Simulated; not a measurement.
# CH$_{7}$BSSi: nudged elastic band

System: CH$_{7}$BSSi, SMILES C[SiH2]BS.
Method: RKS BHLYP-D4/6-31G*.

It belongs to a series of runs on one base structure; here: band between the two ends. Figures and captions count atoms from 1; the log counts them from 0 in places.

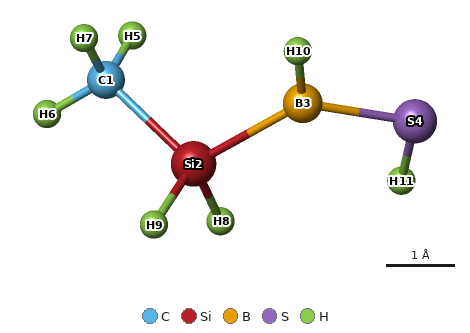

**Figure 1.** The input geometry (ball-and-stick view, seen at a tilt; atoms are numbered from 1 in the order of the input). Bond lengths as drawn: B–H 1.19 Å, B–S 1.77 Å, B–Si 2.01 Å, C–H 1.09 Å, C–Si 1.88 Å, H–S 1.34 Å and H–Si 1.48 Å.

## Summary

| quantity | value |
| --- | --- |
| outcome | converged |
| highest image above the start | 0.025 eV |
| highest image above the end | 0.025 eV |
| hardware | 1 thread of Arm Neoverse N1, 16 GiB of memory available, shared host |
| wall time | 4.1 min |
| peak memory | 0.17 GiB |

## Notes

Whether the highest image is a saddle point, and of what order, was not checked.

## Input file
```yaml
crystal:
  periodic: [false, false, false]
  atoms:
    - { symbol: C, position_ang: [-0.861055, 1.555076, -0.010298] }
    - { symbol: Si, position_ang: [-0.314111, -0.136408, 0.615765] }
    - { symbol: B, position_ang: [1.380836, -0.759783, -0.273869] }
    - { symbol: S, position_ang: [1.558817, -2.309072, -1.120478] }
    - { symbol: H, position_ang: [-1.067453, 1.532408, -1.077814] }
    - { symbol: H, position_ang: [-1.765393, 1.881756, 0.49733] }
    - { symbol: H, position_ang: [-0.090005, 2.301554, 0.165038] }
    - { symbol: H, position_ang: [-1.398282, -1.125815, 0.393007] }
    - { symbol: H, position_ang: [-0.084264, -0.067255, 2.079696] }
    - { symbol: H, position_ang: [2.374902, -0.110048, -0.279586] }
    - { symbol: H, position_ang: [0.331408, -2.819513, -0.968391] }
basis:
  gaussian: { orbitals: "6-31G*" }
hamiltonian:
  xc: { name: BHLYP }
  dispersion: d4
neb:
  order_check: false
  images: 5
  f_tol: 0.05
  max_iterations: 60
  initial_path: idpp
  final_atoms:
    - { symbol: C, position_ang: [-0.67099894, 1.62783261, 0.2570396] }
    - { symbol: Si, position_ang: [-0.62779525, -0.25381761, 0.17499686] }
    - { symbol: B, position_ang: [0.92725725, -0.92932873, -0.90990334] }
    - { symbol: S, position_ang: [2.1263253, -2.09891291, -0.32373101] }
    - { symbol: H, position_ang: [-0.74137201, 2.05802668, -0.73920606] }
    - { symbol: H, position_ang: [-1.52835572, 1.97102237, 0.83103537] }
    - { symbol: H, position_ang: [0.22551689, 2.02324798, 0.72870313] }
    - { symbol: H, position_ang: [-1.88443006, -0.74746743, -0.43957478] }
    - { symbol: H, position_ang: [-0.56787735, -0.81310771, 1.54874951] }
    - { symbol: H, position_ang: [1.13152693, -0.57412454, -2.02427512] }
    - { symbol: H, position_ang: [1.67560297, -2.32047073, 0.91656585] }
```

Launch command:
```bash
dft run input.yaml --threads 1 --pin off --max-ram 2048MiB --backend cpu --events-out ev --progress --plain --runs-dir out
```

## What the program printed
```
Engine: dft, aarch64-unknown-linux-gnu
Functional definition: BHLYP
  parameter a = 0.5
  exchange = (1 - a)*b88_x + a*exact_x
  correlation = lyp_c
919 factors; integrals over basis functions are off by at most 6.5e-4 eV
mean field evaluation 1: about -20536.2354 eV, gradient 3.2e1 eV
mean field evaluation 2: about -20537.1328 eV, gradient 2.5e1 eV
mean field evaluation 4: about -20538.7287 eV, gradient 6.0e-1 eV
mean field evaluation 8: about -20538.7691 eV, gradient 3.5e-2 eV
mean field evaluation 16: about -20538.7691 eV, gradient 2.4e-5 eV
mean field -20538.76906680 eV, -754.7858415271 hartree, gradient 2.4e-5 eV, S^2 0.000000; 0 other end points of the search recorded, 0 dependent functions left out
the calculation of the forces begins
reference -20538.76923729 eV, -754.7858477926 hartree; 24, 24 occupied and 58, 58 virtual orbitals, 919 factors
919 factors; integrals over basis functions are off by at most 6.3e-4 eV
mean field evaluation 32: about -20538.7691 eV, gradient 2.4e-5 eV
mean field -20538.76906137 eV, -754.7858413278 hartree, gradient 2.4e-5 eV, S^2 0.000000; 0 other end points of the search recorded, 0 dependent functions left out
[... from here on the field's lines of each further geometry are left out, up to the last ...]
NEB iter   1: max|band force component| = 5.548e-1 eV/Å  barrier→ = 0.1104 eV  barrier← = 0.1104 eV  Δτ_max = 0.1375 Å  (180 SCF iters)
NEB iter   2: max|band force component| = 2.622e-1 eV/Å  barrier→ = 0.0384 eV  barrier← = 0.0384 eV  CI = image 3  Δτ_max = 0.1143 Å  (149 SCF iters)
NEB iter   3: max|band force component| = 1.676e-1 eV/Å  barrier→ = 0.0342 eV  barrier← = 0.0342 eV  CI = image 2  Δτ_max = 0.1201 Å  (147 SCF iters)
NEB iter   4: max|band force component| = 3.121e-1 eV/Å  barrier→ = 0.0262 eV  barrier← = 0.0262 eV  CI = image 3  Δτ_max = 0.0696 Å  (149 SCF iters)
NEB iter   5: max|band force component| = 5.258e-2 eV/Å  barrier→ = 0.0257 eV  barrier← = 0.0257 eV  CI = image 3  Δτ_max = 0.0080 Å  (135 SCF iters)
the calculation of the forces begins
reference -20538.76468623 eV, -754.7856805441 hartree; 24, 24 occupied and 58, 58 virtual orbitals, 919 factors
919 factors; integrals over basis functions are off by at most 6.5e-4 eV
mean field evaluation 352: about -20537.1111 eV, gradient 2.5e1 eV
mean field -20538.74493205 eV, -754.7849545916 hartree, gradient 2.4e-5 eV, S^2 0.000000; 1 other end points of the search recorded, 0 dependent functions left out
the calculation of the forces begins
reference -20538.74510347 eV, -754.7849608911 hartree; 24, 24 occupied and 58, 58 virtual orbitals, 919 factors
NEB iter   6: max|band force component| = 4.297e-2 eV/Å  barrier→ = 0.0255 eV  barrier← = 0.0255 eV  CI = image 3  Δτ_max = 0.0000 Å  (253 SCF iters)
```

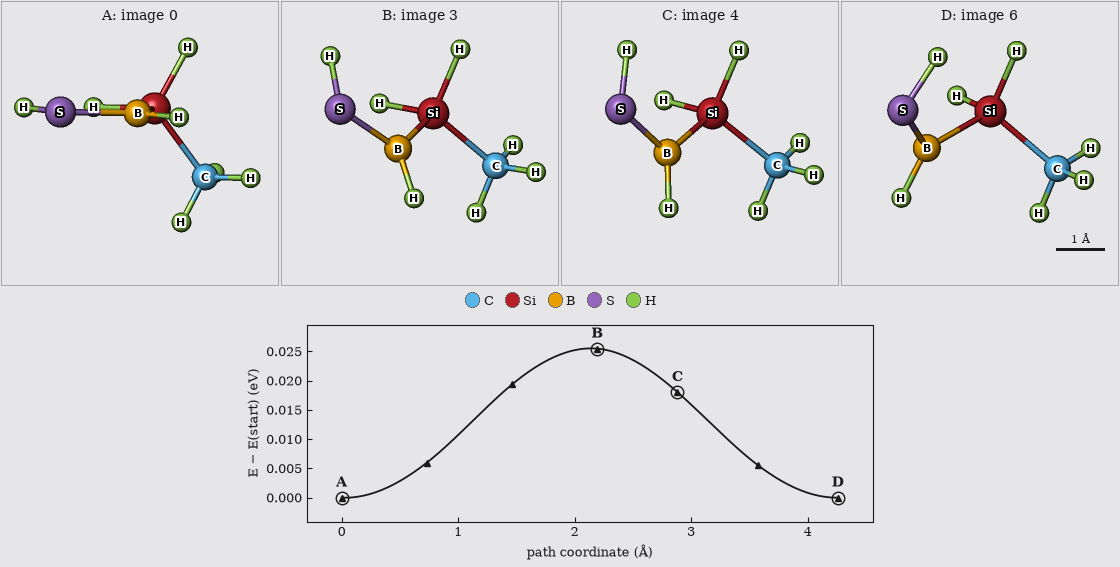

**Figure 2.** Images of the last band (counted from 0; ball-and-stick, seen at a tilt) above the energy along the path; the line is a cubic interpolation that uses the forces. The highest image is number 3, 0.025 eV above the start and 0.025 eV above the end (the climbing image); start and end have the same energy. The path is 4.26 Å long. The band converged in 6 iterations.

```
Total energy: -20539.03222481 eV, -754.7955124059 hartree
Atom 0 at    -0.812431     1.673196     0.071081 Å, force     0.000664    -0.005178     0.008778 eV/Å
Atom 1 at    -0.458497    -0.157119     0.321481 Å, force    -0.000338     0.012102     0.000986 eV/Å
Atom 2 at     1.238222    -0.778872    -0.574104 Å, force    -0.012826     0.035161    -0.005586 eV/Å
Atom 3 at     1.851168    -2.441647    -0.484651 Å, force     0.014844    -0.035508     0.000754 eV/Å
Atom 4 at    -0.907946     1.911709    -0.985579 Å, force    -0.001325    -0.002180    -0.002235 eV/Å
Atom 5 at    -1.734875     1.968081     0.565212 Å, force    -0.000473     0.000126    -0.001515 eV/Å
Atom 6 at    -0.007507     2.281950     0.476452 Å, force    -0.000791     0.003416    -0.001602 eV/Å
Atom 7 at    -1.589833    -0.965867    -0.196767 Å, force     0.002092    -0.000697    -0.003434 eV/Å
Atom 8 at    -0.364988    -0.455829     1.772184 Å, force     0.001059    -0.004928    -0.000113 eV/Å
Atom 9 at     1.935412    -0.068895    -1.221448 Å, force    -0.001150    -0.006352     0.002429 eV/Å
Atom 10 at     0.916675    -3.023806     0.276540 Å, force    -0.001758     0.004040     0.001539 eV/Å
Dipole moment:    -0.133459     0.108026     0.057642 e Å
this run last wrote the band of iteration 6 to [file]
```

## The last band as extended XYZ (Å, eV, eV/Å)
```
11
Properties=species:S:1:pos:R:3:forces:R:3 image=0 energy=-20539.05752
C    -0.8611    1.5551   -0.0103    0.0026  -0.0124   0.0032
Si   -0.3141   -0.1364    0.6158   -0.0034   0.0113  -0.0017
B     1.3808   -0.7598   -0.2739    0.0089   0.0128   0.0055
S     1.5588   -2.3091   -1.1205    0.0017  -0.0026  -0.0017
H    -1.0675    1.5324   -1.0778    0.0010   0.0016   0.0050
H    -1.7654    1.8818    0.4973    0.0016   0.0012  -0.0031
H    -0.0900    2.3016    0.1650   -0.0021  -0.0020  -0.0011
H    -1.3983   -1.1258    0.3930    0.0038   0.0014  -0.0004
H    -0.0843   -0.0673    2.0797   -0.0002  -0.0007  -0.0026
H     2.3749   -0.1100   -0.2796   -0.0138  -0.0102  -0.0023
H     0.3314   -2.8195   -0.9684    0.0000  -0.0004  -0.0009
11
Properties=species:S:1:pos:R:3:forces:R:3 image=1 energy=-20539.05154
C    -0.8533    1.6143    0.0084    0.0042  -0.0106  -0.0017
Si   -0.3646   -0.1346    0.5065    0.0009   0.0110  -0.0171
B     1.3438   -0.7501   -0.3654    0.0049   0.0098   0.0113
S     1.6622   -2.4172   -0.8846   -0.0010  -0.0039  -0.0023
H    -1.0172    1.6883   -1.0642   -0.0013  -0.0009   0.0038
H    -1.7686    1.9225    0.5075   -0.0030  -0.0014   0.0005
H    -0.0721    2.3225    0.2750   -0.0019  -0.0030  -0.0041
H    -1.4640   -1.0794    0.1879    0.0031  -0.0050   0.0046
H    -0.1682   -0.1910    1.9762    0.0049   0.0043   0.0074
H     2.2614   -0.0229   -0.5627   -0.0038  -0.0068   0.0057
H     0.5059   -3.0094   -0.5641   -0.0070   0.0065  -0.0081
11
Properties=species:S:1:pos:R:3:forces:R:3 image=2 energy=-20539.03817
C    -0.8341    1.6544    0.0357   -0.0108  -0.0087  -0.0049
Si   -0.4130   -0.1410    0.4104    0.0071   0.0128  -0.0186
B     1.2949   -0.7580   -0.4673   -0.0032   0.0434   0.0089
S     1.7565   -2.4589   -0.6712    0.0127  -0.0319  -0.0057
H    -0.9658    1.8106   -1.0327    0.0018   0.0012   0.0075
H    -1.7532    1.9565    0.5320    0.0035  -0.0051  -0.0010
H    -0.0396    2.3165    0.3722    0.0002  -0.0047  -0.0039
H    -1.5301   -1.0226   -0.0100    0.0032  -0.0076   0.0055
H    -0.2654   -0.3227    1.8757    0.0072   0.0039   0.0074
H     2.1147   -0.0094   -0.8889   -0.0057  -0.0081   0.0107
H     0.7006   -3.0825   -0.1355   -0.0160   0.0047  -0.0059
11
Properties=species:S:1:pos:R:3:forces:R:3 image=3 energy=-20539.03205
C    -0.8124    1.6732    0.0711    0.0007  -0.0052   0.0088
Si   -0.4585   -0.1571    0.3215   -0.0003   0.0121   0.0010
B     1.2382   -0.7789   -0.5741   -0.0128   0.0352  -0.0056
S     1.8512   -2.4416   -0.4847    0.0148  -0.0355   0.0008
H    -0.9079    1.9117   -0.9856   -0.0013  -0.0022  -0.0022
H    -1.7349    1.9681    0.5652   -0.0005   0.0001  -0.0015
H    -0.0075    2.2820    0.4765   -0.0008   0.0034  -0.0016
H    -1.5898   -0.9659   -0.1968    0.0021  -0.0007  -0.0034
H    -0.3650   -0.4558    1.7722    0.0011  -0.0049  -0.0001
H     1.9354   -0.0689   -1.2214   -0.0011  -0.0064   0.0024
H     0.9167   -3.0238    0.2765   -0.0018   0.0040   0.0015
11
Properties=species:S:1:pos:R:3:forces:R:3 image=4 energy=-20539.03949
C    -0.7890    1.6717    0.1073    0.0029  -0.0039   0.0127
Si   -0.5111   -0.1840    0.2497    0.0117   0.0133  -0.0027
B     1.1745   -0.8114   -0.6619   -0.0177   0.0287  -0.0115
S     1.9627   -2.3679   -0.3363    0.0103  -0.0134   0.0041
H    -0.8531    1.9739   -0.9355    0.0033  -0.0022   0.0022
H    -1.7111    1.9715    0.5993    0.0025  -0.0040  -0.0007
H     0.0276    2.2264    0.5638   -0.0034   0.0000  -0.0023
H    -1.6545   -0.9059   -0.3618   -0.0035  -0.0005  -0.0096
H    -0.4788   -0.5850    1.6782   -0.0023  -0.0083  -0.0026
H     1.7346   -0.1786   -1.4959   -0.0053  -0.0143  -0.0004
H     1.1636   -2.8679    0.6136    0.0014   0.0046   0.0108
11
Properties=species:S:1:pos:R:3:forces:R:3 image=5 energy=-20539.05194
C    -0.7676    1.6493    0.1436    0.0077  -0.0067   0.0063
Si   -0.5705   -0.2228    0.1760    0.0074   0.0110  -0.0002
B     1.1112   -0.8511   -0.7372   -0.0071   0.0061  -0.0065
S     2.0871   -2.2330   -0.2002    0.0028   0.0008   0.0026
H    -0.7890    2.0169   -0.8797    0.0019  -0.0017   0.0022
H    -1.6918    1.9544    0.6282   -0.0010  -0.0015   0.0012
H     0.0556    2.1413    0.6564   -0.0028   0.0004   0.0002
H    -1.7229   -0.8510   -0.5163   -0.0043   0.0000  -0.0075
H    -0.5973   -0.7124    1.5768   -0.0026  -0.0053  -0.0024
H     1.5392   -0.3362   -1.7176   -0.0039  -0.0107  -0.0004
H     1.4114   -2.6125    0.8906    0.0020   0.0076   0.0045
11
Properties=species:S:1:pos:R:3:forces:R:3 image=6 energy=-20539.05752
C    -0.8229    1.5763    0.0479   -0.0033   0.0033   0.0000
Si   -0.6192   -0.2944    0.1398   -0.0037  -0.0012  -0.0007
B     1.0827   -0.9151   -0.7376    0.0044   0.0050  -0.0056
S     2.3110   -1.9208    0.0555    0.0023  -0.0026   0.0003
H    -0.8320    1.9152   -0.9854    0.0014  -0.0015   0.0023
H    -1.7565    1.8875    0.5103    0.0031  -0.0001  -0.0006
H    -0.0110    2.0876    0.5596   -0.0013  -0.0020  -0.0014
H    -1.7666   -0.9471   -0.5368    0.0001   0.0004   0.0008
H    -0.6462   -0.7313    1.5582   -0.0001   0.0006  -0.0008
H     1.3635   -0.6358   -1.8570   -0.0025  -0.0040   0.0095
H     1.7627   -2.0791    1.2658   -0.0005   0.0020  -0.0039
```
